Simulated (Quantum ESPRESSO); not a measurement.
# Strain and the band edges of CsH (invented, h-BN type)

Aim: how do the band edges of CsH (invented, h-BN type) move and split under small strains? The cell was relaxed beforehand at this level; its volume lies 19.3 % under that of the starting entry.

Calculated with Quantum ESPRESSO 7.5; DFT LDA, scalar-relativistic, plane waves, PseudoDojo stringent norm-conserving pseudopotentials.

## Step 1: The starting structure

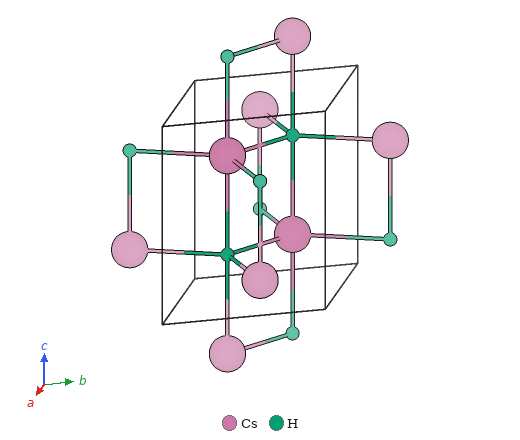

Start, viewed slightly off an axis; caesium pink, hydrogen teal. Some periodic images of atoms are drawn too.

## Step 2: Ground state

The self-consistent density of the unstrained cell, on which its band runs build.

scf.in reads:

```
&control
   calculation = 'scf'
   prefix = 'x'
   outdir = './tmp'
   pseudo_dir = './pseudo'
   tprnfor = .true.
   tstress = .true.
/
&system
   ibrav = 0
   nat = 4
   ntyp = 2
   ecutwfc = 74.0
   occupations = 'fixed'
   nbnd = 12
/
&electrons
   conv_thr = 1.0d-12
   mixing_beta = 0.7
   electron_maxstep = 100
/
ATOMIC_SPECIES
 Cs    132.9055  Cs.upf
 H       1.0080  H.upf
CELL_PARAMETERS angstrom
     5.091746540    0.000000000    0.000000000
    -2.545873270    4.409581853    0.000000000
     0.000000000    0.000000000    6.076500607
ATOMIC_POSITIONS crystal
 Cs     0.333333333   0.666666667   0.250000000
 Cs     0.666666667   0.333333333   0.750000000
 H      0.666666667   0.333333333   0.250000000
 H      0.333333333   0.666666667   0.750000000
K_POINTS automatic
 6 6 4 0 0 0
```

Run with:

```console
$ OMP_NUM_THREADS=1 mpirun -n 4 pw.x -nk 4 -in scf.in > scf.out
```

The log of the run:

```text
Program PWSCF v.7.5

     This program is part of the open-source Quantum ESPRESSO suite
     for quantum simulation of materials; please cite
         "P. Giannozzi et al., J. Phys.:Condens. Matter 21 395502 (2009);
         "P. Giannozzi et al., J. Phys.:Condens. Matter 29 465901 (2017);
         "P. Giannozzi et al., J. Chem. Phys. 152 154105 (2020);
     in publications or presentations arising from this work. More details at

     Message from routine setup:
[...]
Total force =     0.000000     Total SCF correction =     0.000000

     Computing stress (Cartesian axis) and pressure

          total   stress  (Ry/bohr**3)                   (kbar)     P=        0.02
   0.00000034  -0.00000000   0.00000000            0.05       -0.00        0.00
  -0.00000000   0.00000034   0.00000000           -0.00        0.05        0.00
   0.00000000   0.00000000  -0.00000023            0.00        0.00       -0.03

     Writing all to output data dir ./tmp/x.save/ :
     XML data file, charge density, pseudopotentials, collected wavefunctions

   JOB DONE.
[key lines of the parts left out:]
!    total energy              =     -96.09839801 Ry
convergence has been achieved in  11 iterations
```

It took 17 s on 4 MPI ranks of Arm Neoverse V2, shared host; peak memory 0.13 GiB; 67 s of CPU time.

Numbers from this step:

```yaml
free_energy: -1307.4853 eV
energy_per_atom: -326.8713 eV
volume_per_atom: 34.11 Å³
pressure: 0.002333 GPa
gap_on_the_ground_state_mesh: 2.558 eV
```

At this level the gap is 2.56 eV on the k-mesh of the self-consistent run, which can miss the band edges.

## Step 3: Effective masses

The curvature is taken from levels at small steps around each extremum, in 13 directions and at two step lengths.

bands.in reads:

```
&control
  verbosity = 'high'
   calculation = 'bands'
   prefix = 'x'
   outdir = './tmp'
   pseudo_dir = './pseudo'
/
&system
  nbnd = 20
   ibrav = 0
   nat = 4
   ntyp = 2
   ecutwfc = 74.0
   occupations = 'fixed'
/
&electrons
  diago_full_acc = .true.
  diago_thr_init = 1.0d-9
   conv_thr = 1.0d-12
   mixing_beta = 0.7
   electron_maxstep = 100
/
ATOMIC_SPECIES
 Cs    132.9055  Cs.upf
 H       1.0080  H.upf
CELL_PARAMETERS angstrom
     5.091746540    0.000000000    0.000000000
    -2.545873270    4.409581853    0.000000000
     0.000000000    0.000000000    6.076500607
ATOMIC_POSITIONS crystal
 Cs     0.333333333   0.666666667   0.250000000
 Cs     0.666666667   0.333333333   0.750000000
 H      0.666666667   0.333333333   0.250000000
 H      0.333333333   0.666666667   0.750000000
K_POINTS crystal
 106
   0.000000000  0.337578883  0.363500135 1
   0.032415065  0.321371351  0.363500135 1
   0.000000000  0.365651153  0.363500135 1
   0.000000000  0.337578883  0.402184339 1
   0.022920912  0.345968520  0.363500135 1
   0.022920912  0.306268335  0.363500135 1
   0.022920912  0.326118427  0.390853998 1
   0.022920912  0.326118427  0.336146272 1
      [... 98 more points cut here ...]
```

Run with:

```console
$ OMP_NUM_THREADS=1 mpirun -n 4 pw.x -nk 4 -in bands.in > bands.out
```

The log of the run:

```text
[banner, memory and clock lines left out]
Program PWSCF v.7.5

     Atomic positions and unit cell read from directory:
     ./tmp/x.save/

     Message from routine setup:
     using ibrav=0 with symmetry is DISCOURAGED, use correct ibrav instead

     G-vector sticks info

     bravais-lattice index     =            0
     lattice parameter (alat)  =       9.6220  a.u.
     unit-cell volume          =     920.6919 (a.u.)^3
     number of atoms/cell      =            4
     number of atomic types    =            2
     number of electrons       =        20.00
[...]
9.3555   9.4619  10.2183  10.5445

          k = 0.0000 0.4222 0.3046 (  9899 PWs)   bands (ev):

[...]
9.4264   9.4971  10.1606  10.5777

          k = 0.0000 0.3898 0.3370 (  9899 PWs)   bands (ev):

[...]
9.5409   9.5481  10.2023  10.5070

     [... levels at further points cut ...]
          k = 0.3708 0.5399-0.4564 (  9908 PWs)   bands (ev):

   -18.4657 -18.4636  -5.8212  -5.8127  -5.3893  -5.3086  -4.8909  -4.8795
     2.7255   2.7301   5.8351   5.8880   6.3262   6.3340   8.4684   8.6077
     8.9023   8.9715  10.8520  10.8800

     XML data file, pseudopotentials, collected wavefunctions
```

Wall time 1.7 min (4 MPI ranks); peak memory 0.09 GiB.

This step gave:

- gap: 2.544 eV
- least direct gap at the extrema: 2.880 eV

Principal masses from central differences at 0.008 and 0.03 1/Å; none where several bands meet, where no mass tensor could be fitted or where the gap at the point is too small for a parabola; 0.04 and 0.08 1/Å away from Γ, extrapolated to zero step, since the plane-wave count jumps with k. Band extrema:

```tsv
band	point	k1	k2	k3	valleys in the zone	degeneracy	E - E_VBM (eV)	direct gap there (eV)	m1 (m_e)	m2 (m_e)	m3 (m_e)	DOS mass of one valley (m_e)	conductivity mass (m_e)	non-parabolicity (1/eV)
conduction	(0,0.34,0.36)	0	0.3376	0.3635	12	1	2.544	2.88	0.801	2.27	6.92	2.33	1.64	-
valence	H	0.3333	0.3333	-0.5	2	2	0	3.255	-	-	-	-	-	-
```

The refined gap is 2.544 eV, 13 meV under the value on the ground-state mesh, which misses an extremum. Spin–orbit coupling is left out, and with these heavy atoms it can move the edges and change the masses.

## Step 4: Ground state of the strained cell: uniform, +1 %

Uniform scaling of the cell gives the volume potentials and the stiffness against it.

The cell differs from the one that the last finished run ended in (a 5.092 → 5.143 Å, b 5.092 → 5.143 Å, c 6.077 → 6.137 Å).

Changes to scf.in since step 2:

```diff
@@ -17,3 +17,3 @@
 &electrons
-   conv_thr = 1.0d-12
+   conv_thr = 1.0d-10
    mixing_beta = 0.7
@@ -25,5 +25,5 @@
 CELL_PARAMETERS angstrom
-     5.091746540    0.000000000    0.000000000
-    -2.545873270    4.409581853    0.000000000
-     0.000000000    0.000000000    6.076500607
+     5.142664005    0.000000000    0.000000000
+    -2.571332003    4.453677672    0.000000000
+     0.000000000    0.000000000    6.137265613
 ATOMIC_POSITIONS crystal
```

Run with:

```console
$ OMP_NUM_THREADS=1 mpirun -n 4 pw.x -nk 4 -in scf.in > scf.out
```

The log of the run:

```text
[banner, memory and clock lines left out]
Program PWSCF v.7.5

     Message from routine setup:
     using ibrav=0 with symmetry is DISCOURAGED, use correct ibrav instead

     G-vector sticks info

     bravais-lattice index     =            0
     lattice parameter (alat)  =       9.7182  a.u.
     unit-cell volume          =     948.5898 (a.u.)^3
     number of atoms/cell      =            4
     number of atomic types    =            2
     number of electrons       =        20.00
[...]
atom    4 type  2   force =     0.00000000    0.00000000    0.00000000

     Total force =     0.000000     Total SCF correction =     0.000000

     Computing stress (Cartesian axis) and pressure

          total   stress  (Ry/bohr**3)                   (kbar)     P=       -2.60
  -0.00001629  -0.00000000   0.00000000           -2.40       -0.00        0.00
  -0.00000000  -0.00001629  -0.00000000           -0.00       -2.40       -0.00
   0.00000000  -0.00000000  -0.00002050            0.00       -0.00       -3.02

     XML data file, charge density, pseudopotentials, collected wavefunctions
[key lines of the parts left out:]
!    total energy              =     -96.09815648 Ry
convergence has been achieved in   9 iterations
```

It took 15 s on 4 MPI ranks; peak memory 0.22 GiB.

The run ends at a pressure of -0.26 GPa.

## Step 5: Strained cell: uniform, +1 %

The levels at the band extrema in this cell.

bands.in reads:

```
&control
  verbosity = 'high'
   calculation = 'bands'
   prefix = 'x'
   outdir = './tmp'
   pseudo_dir = './pseudo'
/
&system
  nbnd = 18
   ibrav = 0
   nat = 4
   ntyp = 2
   ecutwfc = 74.0
   occupations = 'fixed'
/
&electrons
  diago_full_acc = .true.
  diago_thr_init = 1.0d-9
   conv_thr = 1.0d-10
   mixing_beta = 0.7
   electron_maxstep = 100
/
ATOMIC_SPECIES
 Cs    132.9055  Cs.upf
 H       1.0080  H.upf
CELL_PARAMETERS angstrom
     5.142664005    0.000000000    0.000000000
    -2.571332003    4.453677672    0.000000000
     0.000000000    0.000000000    6.137265613
ATOMIC_POSITIONS crystal
 Cs     0.333333333   0.666666667   0.250000000
 Cs     0.666666667   0.333333333   0.750000000
 H      0.666666667   0.333333333   0.250000000
 H      0.333333333   0.666666667   0.750000000
K_POINTS crystal
 7
  -0.337578883  0.337578883 -0.363500135 1
  -0.337578883  0.337578883  0.363500135 1
   0.000000000 -0.337578883 -0.363500135 1
   0.000000000 -0.337578883  0.363500135 1
  -0.337578883  0.000000000 -0.363500135 1
  -0.337578883  0.000000000  0.363500135 1
   0.333333333  0.333333333  0.500000000 1
```

Run with:

```console
$ OMP_NUM_THREADS=1 mpirun -n 4 pw.x -nk 4 -in bands.in > bands.out
```

The log of the run:

```text
[banner, memory and clock lines left out]
Program PWSCF v.7.5

     Atomic positions and unit cell read from directory:
     ./tmp/x.save/

     Message from routine setup:
     using ibrav=0 with symmetry is DISCOURAGED, use correct ibrav instead

     G-vector sticks info

     bravais-lattice index     =            0
     lattice parameter (alat)  =       9.7182  a.u.
     unit-cell volume          =     948.5898 (a.u.)^3
     number of atoms/cell      =            4
     number of atomic types    =            2
     number of electrons       =        20.00
[...]
-18.7088 -18.6742  -5.9641  -5.8326  -5.5350  -5.3632  -5.3208  -5.1485
[...]
9.1085   9.1385

          k = 0.0000-0.3898-0.3046 ( 10214 PWs)   bands (ev):

[...]
9.1085   9.1385

          k = 0.0000-0.3898 0.3046 ( 10214 PWs)   bands (ev):

[...]
9.1085   9.1385

     [... levels at further points cut ...]
          k = 0.3333 0.5774 0.4190 ( 10206 PWs)   bands (ev):

   -18.6871 -18.6871  -5.9931  -5.9931  -5.5622  -5.5622  -5.1233  -5.1233
     2.5320   2.5320   5.7976   5.7976   5.9159   5.9159   8.4535   8.4535
     8.4811   8.4811

     XML data file, pseudopotentials, collected wavefunctions
```

The job ended after 6.4 s (4 MPI ranks; peak memory 0.22 GiB).

From the highest filled level of the list; bands 1 to 10 are filled. Levels at the listed points:

```tsv
k1	k2	k3	band 8 (eV)	band 9 (eV)	band 10 (eV)	band 11 (eV)	band 12 (eV)	band 13 (eV)
-0.3376	0.3376	-0.3635	-7.681	-0.4137	-0.3107	2.57	2.88	4.581
-0.3376	0.3376	0.3635	-7.681	-0.4137	-0.3107	2.57	2.88	4.581
0	-0.3376	-0.3635	-7.681	-0.4137	-0.3107	2.57	2.88	4.581
0	-0.3376	0.3635	-7.681	-0.4137	-0.3107	2.57	2.88	4.581
-0.3376	0	-0.3635	-7.681	-0.4137	-0.3107	2.57	2.88	4.581
-0.3376	0	0.3635	-7.681	-0.4137	-0.3107	2.57	2.88	4.581
0.3333	0.3333	0.5	-7.655	0	0	3.266	3.266	3.384
```

## Step 6: Ground state of the strained cell: uniform, -1 %

The same strain reversed: the difference of the two runs gives the linear term.

The cell differs from the one that the last finished run ended in (a 5.143 → 5.041 Å, b 5.143 → 5.041 Å, c 6.137 → 6.016 Å).

Changes to scf.in since step 4:

```diff
@@ -25,5 +25,5 @@
 CELL_PARAMETERS angstrom
-     5.142664005    0.000000000    0.000000000
-    -2.571332003    4.453677672    0.000000000
-     0.000000000    0.000000000    6.137265613
+     5.040829074    0.000000000    0.000000000
+    -2.520414537    4.365486035    0.000000000
+     0.000000000    0.000000000    6.015735601
 ATOMIC_POSITIONS crystal
```

Run with:

```console
$ OMP_NUM_THREADS=1 mpirun -n 4 pw.x -nk 4 -in scf.in > scf.out
```

The log of the run:

```text
[banner, memory and clock lines left out]
Program PWSCF v.7.5

     Message from routine setup:
     using ibrav=0 with symmetry is DISCOURAGED, use correct ibrav instead

     G-vector sticks info

     bravais-lattice index     =            0
     lattice parameter (alat)  =       9.5258  a.u.
     unit-cell volume          =     893.3465 (a.u.)^3
     number of atoms/cell      =            4
     number of atomic types    =            2
     number of electrons       =        20.00
[...]
atom    4 type  2   force =     0.00000000   -0.00000000    0.00000000

     Total force =     0.000000     Total SCF correction =     0.000000

     Computing stress (Cartesian axis) and pressure

          total   stress  (Ry/bohr**3)                   (kbar)     P=        2.96
   0.00001888  -0.00000000   0.00000000            2.78       -0.00        0.00
  -0.00000000   0.00001888   0.00000000           -0.00        2.78        0.00
   0.00000000   0.00000000   0.00002267            0.00        0.00        3.33

     XML data file, charge density, pseudopotentials, collected wavefunctions
[key lines of the parts left out:]
!    total energy              =     -96.09811801 Ry
convergence has been achieved in  10 iterations
```

Run time: 15 s. Hardware: 4 MPI ranks; peak memory 0.22 GiB.

The run ends at a pressure of 0.30 GPa.

## Step 7: Strained cell: uniform, -1 %

Changes to bands.in since step 5:

```diff
@@ -26,5 +26,5 @@
 CELL_PARAMETERS angstrom
-     5.142664005    0.000000000    0.000000000
-    -2.571332003    4.453677672    0.000000000
-     0.000000000    0.000000000    6.137265613
+     5.040829074    0.000000000    0.000000000
+    -2.520414537    4.365486035    0.000000000
+     0.000000000    0.000000000    6.015735601
 ATOMIC_POSITIONS crystal
```

Run with:

```console
$ OMP_NUM_THREADS=1 mpirun -n 4 pw.x -nk 4 -in bands.in > bands.out
```

The log of the run:

```text
[banner, memory and clock lines left out]
Program PWSCF v.7.5

     Atomic positions and unit cell read from directory:
     ./tmp/x.save/

     Message from routine setup:
     using ibrav=0 with symmetry is DISCOURAGED, use correct ibrav instead

     G-vector sticks info

     bravais-lattice index     =            0
     lattice parameter (alat)  =       9.5258  a.u.
     unit-cell volume          =     893.3465 (a.u.)^3
     number of atoms/cell      =            4
     number of atomic types    =            2
     number of electrons       =        20.00
[...]
-18.2627 -18.2193  -5.6123  -5.4612  -5.1033  -4.9027  -4.8570  -4.6543
[...]
9.6401   9.7192

          k = 0.0000-0.3898-0.3046 (  9605 PWs)   bands (ev):

[...]
9.6401   9.7192

          k = 0.0000-0.3898 0.3046 (  9605 PWs)   bands (ev):

[...]
9.6401   9.7192

     [... levels at further points cut ...]
          k = 0.3333 0.5774 0.4190 (  9612 PWs)   bands (ev):

   -18.2350 -18.2350  -5.6469  -5.6469  -5.1412  -5.1412  -4.6234  -4.6234
     2.9791   2.9791   6.2224   6.2224   6.3718   6.3718   8.9509   8.9509
     8.9787   8.9787

     XML data file, pseudopotentials, collected wavefunctions
```

Wall time 6.2 s (4 MPI ranks); peak memory 0.22 GiB; 24 s of CPU time.

From the highest filled level of the list; bands 1 to 10 are filled. Levels at the listed points:

```tsv
k1	k2	k3	band 8 (eV)	band 9 (eV)	band 10 (eV)	band 11 (eV)	band 12 (eV)	band 13 (eV)
-0.3376	0.3376	-0.3635	-7.633	-0.4347	-0.3632	2.517	2.848	4.576
-0.3376	0.3376	0.3635	-7.633	-0.4347	-0.3632	2.517	2.848	4.576
0	-0.3376	-0.3635	-7.633	-0.4347	-0.3632	2.517	2.848	4.576
0	-0.3376	0.3635	-7.633	-0.4347	-0.3632	2.517	2.848	4.576
-0.3376	0	-0.3635	-7.633	-0.4347	-0.3632	2.517	2.848	4.576
-0.3376	0	0.3635	-7.633	-0.4347	-0.3632	2.517	2.848	4.576
0.3333	0.3333	0.5	-7.603	0	0	3.243	3.243	3.393
```

## Step 8: Ground state of the strained cell: along x, +1 %

A stretch along x gives the potentials and stresses for that axis.

The cell differs from the one that the last finished run ended in (a 5.041 → 5.143 Å, b 5.041 → 5.105 Å, c 6.016 → 6.077 Å, γ 120.0 → 120.2°).

relax.in reads:

```
&control
   calculation = 'relax'
   prefix = 'x'
   outdir = './tmp'
   pseudo_dir = './pseudo'
   tprnfor = .true.
   tstress = .true.
   forc_conv_thr = 1.5d-04
   etot_conv_thr = 1.0d-06
   nstep = 40
/
&system
   ibrav = 0
   nat = 4
   ntyp = 2
   ecutwfc = 74.0
   occupations = 'fixed'
   nbnd = 12
/
&electrons
   conv_thr = 1.0d-10
   mixing_beta = 0.7
   electron_maxstep = 100
/
&ions
/
ATOMIC_SPECIES
 Cs    132.9055  Cs.upf
 H       1.0080  H.upf
CELL_PARAMETERS angstrom
     5.142664005    0.000000000    0.000000000
    -2.571332003    4.409581853    0.000000000
     0.000000000    0.000000000    6.076500607
ATOMIC_POSITIONS crystal
 Cs     0.333333333   0.666666667   0.250000000
 Cs     0.666666667   0.333333333   0.750000000
 H      0.666666667   0.333333333   0.250000000
 H      0.333333333   0.666666667   0.750000000
K_POINTS automatic
 6 6 4 0 0 0
```

Run with:

```console
$ OMP_NUM_THREADS=1 mpirun -n 4 pw.x -nk 4 -in relax.in > relax.out
```

The log of the run:

```text
[banner, memory and clock lines left out]
Program PWSCF v.7.5

     Message from routine setup:
     using ibrav=0 with symmetry is DISCOURAGED, use correct ibrav instead

     G-vector sticks info

     bravais-lattice index     =            0
     lattice parameter (alat)  =       9.7182  a.u.
     unit-cell volume          =     929.8988 (a.u.)^3
     number of atoms/cell      =            4
     number of atomic types    =            2
     number of electrons       =        20.00
[...]
bfgs converged in   9 scf cycles and   8 bfgs steps
     (criteria: energy <  1.0E-06 Ry, force <  1.5E-04 Ry/Bohr)

     End of BFGS Geometry Optimization

     Final energy             =     -96.0983630115 Ry

     File ./tmp/x.bfgs deleted, as requested
Begin final coordinates

ATOMIC_POSITIONS (crystal)
[...]
H                0.6673135200        0.3346270391        0.2500000000
H                0.3326864800        0.6653729609        0.7500000000
End final coordinates

     XML data file, charge density, pseudopotentials, collected wavefunctions
[key lines of the parts left out:]
!    total energy              =     -96.09836301 Ry
convergence has been achieved in   2 iterations
```

Run time: 2.1 min. Hardware: 4 MPI ranks; peak memory 0.22 GiB; 8.4 min of CPU time.

Step by step:

```tsv
step	energy less that of the first step (eV)	largest force (eV/Å)
1	0.0000	0.0150
2	0.0000	0.0143
3	0.0000	0.0136
4	-0.0001	0.0125
5	-0.0001	0.0109
6	-0.0001	0.0085
7	-0.0002	0.0049
8	-0.0002	0.0004
9	-0.0002	0.0004
```

First to last step the energy falls by 0.000 eV; the largest move, 0.007 Å, is that of Cs2 and 1 other atom alike.

[end of part 1 of 2]

[Launcher and loader lines and one remark on files are left out of these logs.]

[Logs are printed without paths, hosts, clocks, repeated set-up lines and the standing remarks that a program may print on its own settings, such as how far it seeks lower states.]

[Hosts, paths, dates, database ids (printed as entryN), source tags and the programs' standing remarks are cut or masked in the printed files.]
